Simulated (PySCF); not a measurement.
# One shape, several levels: doublet [NH4]2+

We compute a comparison of 6 runs (U-revPBE/def2-TZVPP, U-wB97X/def2-TZVPP, UB2PLYP/def2-TZVPP, UM06-L/def2-TZVPP, UPBE/def2-TZVPP, USVWN5/def2-TZVPP) of doublet [NH4]2+. Input form: a Python script.

The calculation is run with PySCF 2.14.0.

5 further runs of the same task are left out: 1 that didn't finish, 4 set aside as unsound or not needed. Runs told in other sessions of the task aren't counted.

## Step 1: The molecule

The species is [NH4]2+ (5 atoms), meant as a doublet with charge +2. As SMILES of the parent species, `[NH4+]`. The coordinates come from a GFN2-xTB relaxation. That shape belongs to the parent species and isn't relaxed for this state.

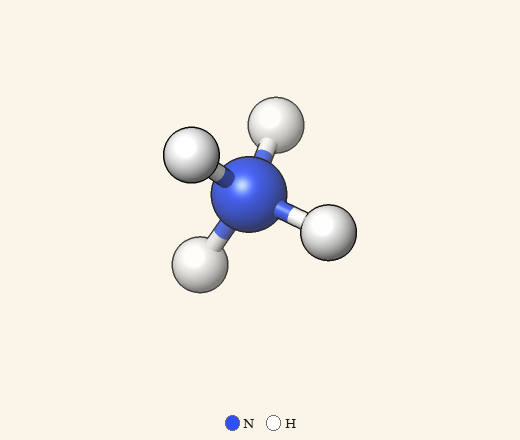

Viewed from a chosen angle; nitrogen blue, hydrogen white.

## Step 2: The energy at U-revPBE/def2-TZVPP (run 1)

The input, run.py:

```python
from pyscf import gto, dft

system = gto.Mole()
system.atom = '''
N    0.000080   0.000050  -0.000010
H    0.455870  -0.450720   0.805650
H   -0.977900   0.217540   0.236550
H    0.024080  -0.637350  -0.808220
H    0.497880   0.870480  -0.233970
'''
system.spin = 1
system.max_memory = 1860
system.charge = 2
system.verbose = 4
system.basis = 'def2-tzvpp'
system.build()

myscf = dft.UKS(system)
myscf.xc = 'revpbe'
myscf.grids.level = 5
myscf.conv_tol = 1e-10
myscf.kernel()
if not myscf.converged:
    myscf = myscf.newton().run(myscf.mo_coeff, myscf.mo_occ)

e_tot = myscf.e_tot
print('E(%s) = %.9f' % ('REVPBE', e_tot))
```

Command:

```console
$ OMP_NUM_THREADS=1 python run.py
```

Standard output:

```text
PySCF version 2.14.0

[INPUT] num. atoms = 5
[INPUT] num. electrons = 9
[INPUT] charge = 2
[INPUT] spin (= nelec alpha-beta = 2S) = 1
[INPUT] symmetry False subgroup None
[INPUT] Mole.unit = angstrom
[INPUT] Symbol           X                Y                Z      unit          X                Y                Z       unit  Magmom
[INPUT]  1 N      0.000080000000   0.000050000000  -0.000010000000 AA    0.000151178090   0.000094486306  -0.000018897261 Bohr   0.0
[INPUT]  2 H      0.455870000000  -0.450720000000   0.805650000000 AA    0.861469448405  -0.851737358864   1.522457852256 Bohr   0.0
[INPUT]  3 H     -0.977900000000   0.217540000000   0.236550000000 AA   -1.847963177212   0.411091021138   0.447014714766 Bohr   0.0
[INPUT]  4 H      0.024080000000  -0.637350000000  -0.808220000000 AA    0.045504605080  -1.204416945492  -1.527314448396 Bohr   0.0
[INPUT]  5 H      0.497880000000   0.870480000000  -0.233970000000 AA    0.940856842898   1.644968796911  -0.442139221364 Bohr   0.0

[... 42 lines left out ...]
WARN: beta  nocc = 4  HOMO -0.497823697720424 >= LUMO -0.497792576521622
[... 1 line left out ...]
WARN: HOMO -0.497792576521624 >= LUMO -0.497792576521622
[... 50 lines left out ...]
converged SCF energy = -55.9417118099046  <S^2> = 0.75161762  2S+1 = 2.001617
E(REVPBE) = -55.941711810
```

Wall time 12 s (1 thread of Arm Neoverse V2, shared host); peak memory 0.42 GiB.

## Step 3: The energy at U-wB97X/def2-TZVPP (run 2)

The input, start.xyz:

```xyz
5

N      0.000080     0.000050    -0.000010
H      0.455870    -0.450720     0.805650
H     -0.977900     0.217540     0.236550
H      0.024080    -0.637350    -0.808220
H      0.497880     0.870480    -0.233970
```

The input, run.py:

```python
from pyscf import gto, dft

mol = gto.M(
    atom='start.xyz',
    charge=2,
    verbose=4,
    basis='def2-tzvpp',
    spin=1,
    max_memory=1860,
)

calc0 = dft.UKS(mol, xc='wb97x')
calc0.grids.level = 5
calc0.conv_tol = 1e-10
calc0.kernel()
if not calc0.converged:
    calc0 = calc0.newton().run(calc0.mo_coeff, calc0.mo_occ)

e_final = calc0.e_tot
print(f'total energy: {e_final:.8f} hartree')
```

Command:

```console
$ OMP_NUM_THREADS=1 python run.py
```

Standard output:

```text
PySCF version 2.14.0

[INPUT] num. atoms = 5
[INPUT] num. electrons = 9
[INPUT] charge = 2
[INPUT] spin (= nelec alpha-beta = 2S) = 1
[INPUT] symmetry False subgroup None
[INPUT] Mole.unit = angstrom
[INPUT] Symbol           X                Y                Z      unit          X                Y                Z       unit  Magmom
[INPUT]  1 N      0.000080000000   0.000050000000  -0.000010000000 AA    0.000151178090   0.000094486306  -0.000018897261 Bohr   0.0
[INPUT]  2 H      0.455870000000  -0.450720000000   0.805650000000 AA    0.861469448405  -0.851737358864   1.522457852256 Bohr   0.0
[INPUT]  3 H     -0.977900000000   0.217540000000   0.236550000000 AA   -1.847963177212   0.411091021138   0.447014714766 Bohr   0.0
[INPUT]  4 H      0.024080000000  -0.637350000000  -0.808220000000 AA    0.045504605080  -1.204416945492  -1.527314448396 Bohr   0.0
[INPUT]  5 H      0.497880000000   0.870480000000  -0.233970000000 AA    0.940856842898   1.644968796911  -0.442139221364 Bohr   0.0

[... 39 lines left out ...]
WARN: beta  nocc = 4  HOMO -0.574219319355847 >= LUMO -0.574180042566782
[... 1 line left out ...]
WARN: HOMO -0.574180042566785 >= LUMO -0.574180042566782
[... 66 lines left out ...]
converged SCF energy = -55.9376436481999  <S^2> = 0.7516989  2S+1 = 2.0016982
total energy: -55.93764365 hartree
```

Run time: 19 s. Hardware: 1 thread of Arm Neoverse V2, shared host; peak memory 0.42 GiB.

Runs 3 to 4 aren't shown in full; the table further down has their settings and results.

## Step 4: The energy at UPBE/def2-TZVPP (run 5)

The input, run.py:

```python
from pyscf import gto, dft

mol = gto.Mole()
mol.atom = '''
N        0.000080       0.000050      -0.000010
H        0.455870      -0.450720       0.805650
H       -0.977900       0.217540       0.236550
H        0.024080      -0.637350      -0.808220
H        0.497880       0.870480      -0.233970
'''
mol.verbose = 4
mol.max_memory = 1860
mol.charge = 2
mol.spin = 1
mol.basis = 'def2-tzvpp'
mol.build()

mf = dft.UKS(mol, xc='pbe')
mf.conv_tol = 1e-10
mf.grids.level = 5
mf.kernel()
if not mf.converged:
    mf = mf.newton().run(mf.mo_coeff, mf.mo_occ)

e_tot = mf.e_tot
print('E = %.10f Eh' % e_tot)
```

Command:

```console
$ OMP_NUM_THREADS=1 python run.py
```

Standard output:

```text
PySCF version 2.14.0

[INPUT] num. atoms = 5
[INPUT] num. electrons = 9
[INPUT] charge = 2
[INPUT] spin (= nelec alpha-beta = 2S) = 1
[INPUT] symmetry False subgroup None
[INPUT] Mole.unit = angstrom
[INPUT] Symbol           X                Y                Z      unit          X                Y                Z       unit  Magmom
[INPUT]  1 N      0.000080000000   0.000050000000  -0.000010000000 AA    0.000151178090   0.000094486306  -0.000018897261 Bohr   0.0
[INPUT]  2 H      0.455870000000  -0.450720000000   0.805650000000 AA    0.861469448405  -0.851737358864   1.522457852256 Bohr   0.0
[INPUT]  3 H     -0.977900000000   0.217540000000   0.236550000000 AA   -1.847963177212   0.411091021138   0.447014714766 Bohr   0.0
[INPUT]  4 H      0.024080000000  -0.637350000000  -0.808220000000 AA    0.045504605080  -1.204416945492  -1.527314448396 Bohr   0.0
[INPUT]  5 H      0.497880000000   0.870480000000  -0.233970000000 AA    0.940856842898   1.644968796911  -0.442139221364 Bohr   0.0

[... 43 lines left out ...]
WARN: beta  nocc = 4  HOMO -0.498380574744817 >= LUMO -0.498349549509897
[... 50 lines left out ...]
converged SCF energy = -55.8814229322836  <S^2> = 0.75151358  2S+1 = 2.001513
E = -55.8814229323 Eh
```

Wall time 12 s (1 thread of Arm Neoverse V2, shared host); peak memory 0.42 GiB.

## Step 5: A single-point energy at USVWN5/def2-TZVPP (run 6)

The input, job.py:

```python
from pyscf import gto, dft

mol = gto.M(
    atom='''
N        0.000080       0.000050      -0.000010
H        0.455870      -0.450720       0.805650
H       -0.977900       0.217540       0.236550
H        0.024080      -0.637350      -0.808220
H        0.497880       0.870480      -0.233970
''',
    verbose=4,
    basis='def2-tzvpp',
    max_memory=1860,
    charge=2,
    spin=1,
)

calc0 = dft.UKS(mol, xc='svwn')
calc0.conv_tol = 1e-10
calc0.grids.level = 5
calc0.kernel()
if not calc0.converged:
    calc0 = calc0.newton().run(calc0.mo_coeff, calc0.mo_occ)

e_tot = calc0.e_tot
print('E(%s) = %.9f' % ('SVWN5', e_tot))
```

Command:

```console
$ OMP_NUM_THREADS=1 python job.py
```

Standard output:

```text
PySCF version 2.14.0

[INPUT] num. atoms = 5
[INPUT] num. electrons = 9
[INPUT] charge = 2
[INPUT] spin (= nelec alpha-beta = 2S) = 1
[INPUT] symmetry False subgroup None
[INPUT] Mole.unit = angstrom
[INPUT] Symbol           X                Y                Z      unit          X                Y                Z       unit  Magmom
[INPUT]  1 N      0.000080000000   0.000050000000  -0.000010000000 AA    0.000151178090   0.000094486306  -0.000018897261 Bohr   0.0
[INPUT]  2 H      0.455870000000  -0.450720000000   0.805650000000 AA    0.861469448405  -0.851737358864   1.522457852256 Bohr   0.0
[INPUT]  3 H     -0.977900000000   0.217540000000   0.236550000000 AA   -1.847963177212   0.411091021138   0.447014714766 Bohr   0.0
[INPUT]  4 H      0.024080000000  -0.637350000000  -0.808220000000 AA    0.045504605080  -1.204416945492  -1.527314448396 Bohr   0.0
[INPUT]  5 H      0.497880000000   0.870480000000  -0.233970000000 AA    0.940856842898   1.644968796911  -0.442139221364 Bohr   0.0

[... 42 lines left out ...]
WARN: beta  nocc = 4  HOMO -0.497895361797179 >= LUMO -0.49786480633395
[... 70 lines left out ...]
converged SCF energy = -55.4630237462284  <S^2> = 0.75081912  2S+1 = 2.000819
E(SVWN5) = -55.463023746
```

Run time: 12 s. Hardware: 1 thread of Arm Neoverse V2, shared host; peak memory 0.27 GiB.

## Step 6: The series

```csv
run,level,frozen core orbitals,energy (Eh),HOMO energy (eV),LUMO energy (eV),⟨S²⟩,wall time
1,U-revPBE/def2-TZVPP,–,-55.941712,-32.31,-31.59,0.752,12 s
2,U-wB97X/def2-TZVPP,–,-55.937644,-36.66,-27.45,0.752,19 s
3,UB2PLYP/def2-TZVPP,1,-55.902201,-35.63,-27.82,0.754,29 s
4,UM06-L/def2-TZVPP,–,-55.949813,-32.54,-30.93,0.752,38 s
5,UPBE/def2-TZVPP,–,-55.881423,-32.29,-31.66,0.752,12 s
6,USVWN5/def2-TZVPP,–,-55.463024,-32.16,-32.05,0.751,12 s
```

## Step 7: What came out

```
                                 quantity         value
                      run 6: total energy  -55.46302 Eh
run 6: HOMO energy (highest over α and β)     -32.16 eV
 run 6: LUMO energy (lowest over α and β)     -32.05 eV
                              run 6: ⟨S²⟩         0.751
```

**Reading.** Totals of different functionals can't be ranked against each other. All runs together took 2 min, the longest 38 s.
